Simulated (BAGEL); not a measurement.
# singlet [C3H5]− at 6 levels

We compute a comparison of 6 runs (HF/STO-3G, HF/6-31G*, B3LYP/6-31G*, B3LYP/6-311+G**, PBE0/6-311+G**, RI-MP2/6-311+G**) of singlet [C3H5]−. 

The results are computed with BAGEL 1.2.2.

1 further run of the same task is left out (set aside as unsound or not needed).

## 1. Starting point

[C3H5]−: 8 atoms, total charge -1, spin state singlet. As SMILES of the parent species, `[CH2]C=C`. The coordinates come from a PBE0-D4/def2-TZVP relaxation. This is one conformer, not always the lowest. That shape belongs to the parent species and isn't relaxed for this state.

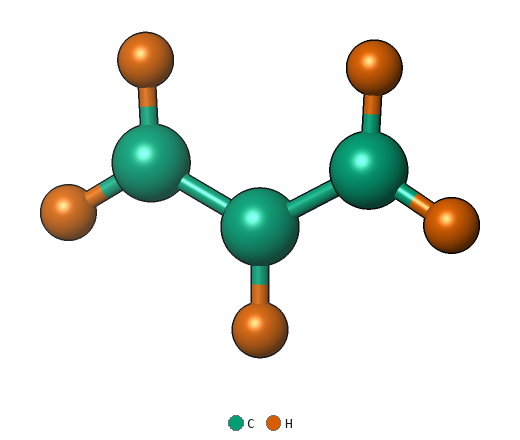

Viewed from a chosen angle; carbon teal, hydrogen orange.

## 2. A single-point energy at HF/STO-3G (density fitting with qzvpp-jkfit) (run 1)

hf.json

```json
{ "bagel": [

{
  "title": "molecule",
  "basis": "sto-3g",
  "df_basis": "qzvpp-jkfit",
  "angstrom": true,
  "geometry": [
    { "atom": "C", "xyz": [      -0.457100,       0.959200,      -0.623300 ] },
    { "atom": "C", "xyz": [       0.342900,       0.233000,       0.231900 ] },
    { "atom": "C", "xyz": [       0.220600,      -1.119900,       0.463300 ] },
    { "atom": "H", "xyz": [      -1.255800,       0.480900,      -1.179400 ] },
    { "atom": "H", "xyz": [      -0.314100,       2.022300,      -0.765500 ] },
    { "atom": "H", "xyz": [       1.128300,       0.766400,       0.762900 ] },
    { "atom": "H", "xyz": [      -0.544000,      -1.703500,      -0.037600 ] },
    { "atom": "H", "xyz": [       0.879200,      -1.638400,       1.147600 ] }
  ]
},

{
  "title": "hf",
  "charge": -1
},

{
  "title": "print",
  "file": "orbitals.molden",
  "orbitals": true
}

]}
```

The run is started by

```bash
$ BAGEL_NUM_THREADS=1 BAGEL hf.json > hf.out
```

The program printed:

```text
* using 1 threads per process

  ===============================================================
  ===============================================================

  *** Geometry ***

  { "atom" : "C", "xyz" : [     -0.863794,      1.812625,     -1.177866 ] },
  { "atom" : "C", "xyz" : [      0.647987,      0.440306,      0.438227 ] },
  { "atom" : "C", "xyz" : [      0.416874,     -2.116304,      0.875510 ] },
  { "atom" : "H", "xyz" : [     -2.373118,      0.908769,     -2.228743 ] },
  { "atom" : "H", "xyz" : [     -0.593563,      3.821593,     -1.446585 ] },
  { "atom" : "H", "xyz" : [      2.132178,      1.448286,      1.441672 ] },
  { "atom" : "H", "xyz" : [     -1.028011,     -3.219148,     -0.071054 ] },
  { "atom" : "H", "xyz" : [      1.661447,     -3.096127,      2.168650 ] },

  Number of auxiliary basis functions:      315

  Since a DF basis is specified, we compute 2- and 3-index integrals:
    o Being stored without compression. Storage requirement is 0.001 GB

  Number of basis functions:       20
  Number of electrons      :       23

    * METHOD: MOLECULE                             0.06

  *** RHF ***

  === Nuclear Repulsion ===
    65.1475971735

      * DIIS with orbital gradients will be used.

  === RHF iteration (sto-3g) ===
      0       -114.79043862          0.01665220           0.00
      1       -114.83341014          0.00304722           0.00
      2       -114.83496213          0.00100313           0.00
      3       -114.83516074          0.00035017           0.00
      4       -114.83518559          0.00009211           0.00
      5       -114.83518801          0.00000403           0.00
      6       -114.83518801          0.00000067           0.00
      7       -114.83518801          0.00000003           0.00
      8       -114.83518801          0.00000001           0.00
    * SCF iteration converged.

    * Permanent dipole moment:
           (   -0.257333,    -0.174981,    -0.174132) a.u.

    * METHOD: HF                                   0.05

    * METHOD: PRINT                                0.00

  ===============================================================
```

Run time: 0.28 s. Hardware: 1 thread of Arm Neoverse V1, shared host.

## 3. The energy at HF/6-31G(d) (density fitting with qzvpp-jkfit, spherical functions) (run 2)

input.json

```json
{ "bagel": [

{
  "title": "molecule",
  "basis": "6-31gs.json",
  "df_basis": "qzvpp-jkfit",
  "angstrom": true,
  "geometry": [
    { "atom": "C", "xyz": [      -0.457100,       0.959200,      -0.623300 ] },
    { "atom": "C", "xyz": [       0.342900,       0.233000,       0.231900 ] },
    { "atom": "C", "xyz": [       0.220600,      -1.119900,       0.463300 ] },
    { "atom": "H", "xyz": [      -1.255800,       0.480900,      -1.179400 ] },
    { "atom": "H", "xyz": [      -0.314100,       2.022300,      -0.765500 ] },
    { "atom": "H", "xyz": [       1.128300,       0.766400,       0.762900 ] },
    { "atom": "H", "xyz": [      -0.544000,      -1.703500,      -0.037600 ] },
    { "atom": "H", "xyz": [       0.879200,      -1.638400,       1.147600 ] }
  ]
},

{
  "title": "hf",
  "charge": -1
},

{
  "title": "print",
  "file": "orbitals.molden",
  "orbitals": true
}

]}
```

The basis set 6-31G* is read from a file made from the Basis Set Exchange's data (not shown).

The run is started by

```bash
$ BAGEL_NUM_THREADS=1 BAGEL input.json > input.out
```

The program printed:

```text
* using 1 threads per process

  ===============================================================
  ===============================================================

  *** Geometry ***

  { "atom" : "C", "xyz" : [     -0.863794,      1.812625,     -1.177866 ] },
  { "atom" : "C", "xyz" : [      0.647987,      0.440306,      0.438227 ] },
  { "atom" : "C", "xyz" : [      0.416874,     -2.116304,      0.875510 ] },
[... 4 lines of this table left out ...]
  { "atom" : "H", "xyz" : [      1.661447,     -3.096127,      2.168650 ] },

  Number of auxiliary basis functions:      315

  Since a DF basis is specified, we compute 2- and 3-index integrals:
    o Being stored without compression. Storage requirement is 0.007 GB

  Number of basis functions:       52
  Number of electrons      :       23

    * METHOD: MOLECULE                             0.08

  *** RHF ***

  === Nuclear Repulsion ===
    65.1475971735

      * DIIS with orbital gradients will be used.

  === RHF iteration (6-31gs.json) ===
      0       -116.22832609          0.02630656           0.01
      1       -116.36361674          0.01055808           0.01
      2       -116.38831045          0.00204972           0.01
[... 8 lines of this table left out ...]
     11       -116.38936777          0.00000000           0.01
    * SCF iteration converged.

    * Permanent dipole moment:
           (   -0.276373,    -0.187934,    -0.186996) a.u.

    * METHOD: HF                                   0.18

    * METHOD: PRINT                                0.01

  ===============================================================
```

It took 0.42 s on 1 thread of Arm Neoverse V1, shared host.

Runs 3 to 5 aren't shown in full; the table further down has their settings and results.

## 4. A single-point energy at RI-MP2/6-311+G(d,p) (density fitting with qzvpp-jkfit) (run 6)

Changes to input.json since step 3:

```diff
@@ -4,3 +4,3 @@
   "title": "molecule",
-  "basis": "6-31gs.json",
+  "basis": "6-311+gss.json",
   "df_basis": "qzvpp-jkfit",
@@ -19,12 +19,5 @@
 
-{
-  "title": "hf",
-  "charge": -1
-},
+{ "title": "hf", "charge": -1 },
 
-{
-  "title": "print",
-  "file": "orbitals.molden",
-  "orbitals": true
-}
+{ "title": "mp2", "charge": -1, "ncore": 3 }
```

The basis set 6-311+G** is read from a file made from the Basis Set Exchange's data (not shown).

The run is started by

```bash
$ BAGEL_NUM_THREADS=1 BAGEL input.json > input.out
```

The program printed:

```text
* using 1 threads per process

  ===============================================================
  ===============================================================

  *** Geometry ***

  { "atom" : "C", "xyz" : [     -0.863794,      1.812625,     -1.177866 ] },
  { "atom" : "C", "xyz" : [      0.647987,      0.440306,      0.438227 ] },
  { "atom" : "C", "xyz" : [      0.416874,     -2.116304,      0.875510 ] },
[... 4 lines of this table left out ...]
  { "atom" : "H", "xyz" : [      1.661447,     -3.096127,      2.168650 ] },

[... 23 lines left out ...]
    * SCF iteration converged.
[... 1 line left out ...]
    * Permanent dipole moment:
[... 2 lines left out ...]
    * METHOD: HF                                   0.41

  *** RHF ***

  === Nuclear Repulsion ===
    65.1475971735

      * DIIS with orbital gradients will be used.

  === RHF iteration (6-311+gss.json) ===
      0       -116.45195962          0.00000000           0.02
    * SCF iteration converged.

    * Permanent dipole moment:
           (   -0.285795,    -0.194347,    -0.193307) a.u.

  === DF-MP2 calculation ===

    * freezing 3 orbitals
    * 3-index integral transformation done
    * assembly done

      MP2 correlation energy:   -0.4537072858      0.02

      MP2 total energy:       -116.9056669048

    * METHOD: MP2                                  0.08

  ===============================================================
```

Wall time 0.76 s (1 thread of Arm Neoverse V1, shared host).

## 5. The series

```
run                                                                 level  frozen core orbitals  energy (Eh)  HOMO energy (eV)  LUMO energy (eV)  HOMO–LUMO gap (eV)  wall time
  1                          HF/STO-3G (density fitting with qzvpp-jkfit)                     –  -114.835188              3.97             17.98               14.01     0.28 s
  2     HF/6-31G* (density fitting with qzvpp-jkfit, spherical functions)                     –  -116.389368              0.51             12.61               12.09     0.42 s
  3  B3LYP/6-31G* (density fitting with qzvpp-jkfit, spherical functions)                     –  -117.235317              3.08              8.63                5.55      3.6 s
  4                    B3LYP/6-311+G** (density fitting with qzvpp-jkfit)                     –  -117.311222              1.62              4.24                2.62      6.9 s
  5                     PBE0/6-311+G** (density fitting with qzvpp-jkfit)                     –  -117.149049              1.51              4.47                2.96      5.7 s
  6                   RI-MP2/6-311+G** (density fitting with qzvpp-jkfit)                     3  -116.905667                 –                 –                   –     0.76 s
```

## 6. Results

| quantity | value |
| --- | --- |
| run 6: total energy | -116.90567 Eh |
| run 6: correlation energy (3 core orbitals frozen) | -453.7 mEh |

**Reading.** Over runs 1, 2, 3, 4, 5 the HOMO–LUMO gap runs from 2.62 eV (B3LYP/6-311+G**) to 14.01 eV (HF/STO-3G). The two ends differ in method and basis. The empty levels of an anion lie above zero and hang on the basis. Totals of different functionals can't be ranked against each other. In runs 1, 2, 3, 4, 5 the HOMO lies above zero, so the outermost electron may be held by the basis alone. In run 1 the basis is minimal, so the values are rough. All runs together took 18 s, the longest 6.9 s.
